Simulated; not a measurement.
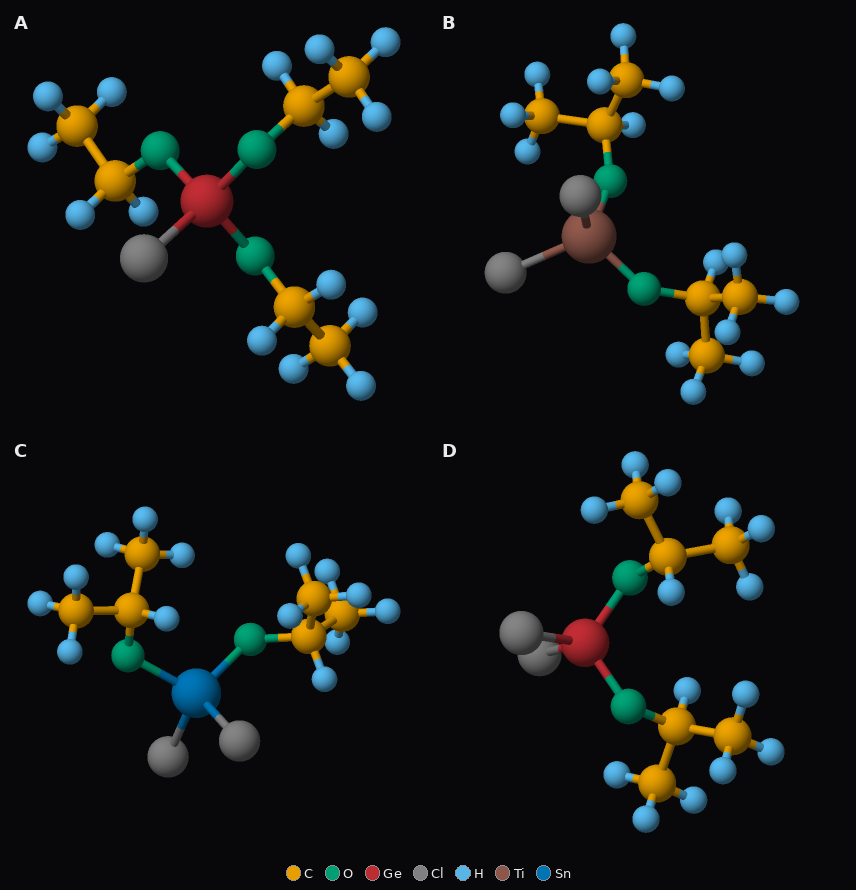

```sh
dft run in.yaml --threads 11 --pin off --events-out ev --progress --plain --max-ram 120832MiB --backend cuda --devices 0, --max-vram 75GiB
```

```yaml
crystal:
  periodic: [false, false, false]
  atoms:
    - {symbol: C, position_ang: [-2.279155, -0.120050, -2.531526]}
    - {symbol: C, position_ang: [-1.472774, -0.348896, -1.271919]}
    - {symbol: C, position_ang: [-2.157775, -1.284521, -0.301109]}
    - {symbol: O, position_ang: [-1.286990, 0.907629, -0.601154]}
    - {symbol: Ge, position_ang: [0.271701, 1.694512, -0.642356]}
    - {symbol: Cl, position_ang: [0.009840, 3.470333, 0.493014]}
    - {symbol: Cl, position_ang: [0.895340, 2.149423, -2.621058]}
    - {symbol: O, position_ang: [1.537748, 0.676591, -0.000993]}
    - {symbol: C, position_ang: [1.437928, 0.167801, 1.338588]}
    - {symbol: C, position_ang: [2.405751, 0.921089, 2.224642]}
    - {symbol: C, position_ang: [1.728684, -1.315280, 1.283573]}
    - {symbol: H, position_ang: [-2.450565, -1.064412, -3.053600]}
    - {symbol: H, position_ang: [-1.757789, 0.558002, -3.209119]}
    - {symbol: H, position_ang: [-3.247335, 0.319152, -2.279978]}
    - {symbol: H, position_ang: [-0.495402, -0.772771, -1.542422]}
    - {symbol: H, position_ang: [-1.550007, -1.430523, 0.593732]}
    - {symbol: H, position_ang: [-2.331259, -2.258492, -0.764418]}
    - {symbol: H, position_ang: [-3.120846, -0.867749, 0.002720]}
    - {symbol: H, position_ang: [0.415989, 0.314539, 1.715697]}
    - {symbol: H, position_ang: [2.363018, 0.541563, 3.248309]}
    - {symbol: H, position_ang: [2.168443, 1.986022, 2.242295]}
    - {symbol: H, position_ang: [3.425192, 0.800037, 1.850965]}
    - {symbol: H, position_ang: [1.012369, -1.828960, 0.639788]}
    - {symbol: H, position_ang: [1.673456, -1.754456, 2.282295]}
    - {symbol: H, position_ang: [2.731434, -1.484678, 0.884434]}
basis:
  gaussian: {orbitals: def2-TZVPP}
hamiltonian: {xc: {name: revPBE}, dispersion: d4}
output: {orbitals: {seedname: orbitals}}
```

**Which picture belongs to the input above?**

D. The file holds C6H14Cl2GeO2, `CC(C)[O][Ge]([Cl])([Cl])[O]C(C)C`.

Timing: 4 timed runs behind this (inputs of 25 to 26 atoms) took 2.3 to 61 s of wall time each, on one NVIDIA H100 GPU, with 11 threads of AMD EPYC 7R13. The hosts were shared, and the program was a development build.
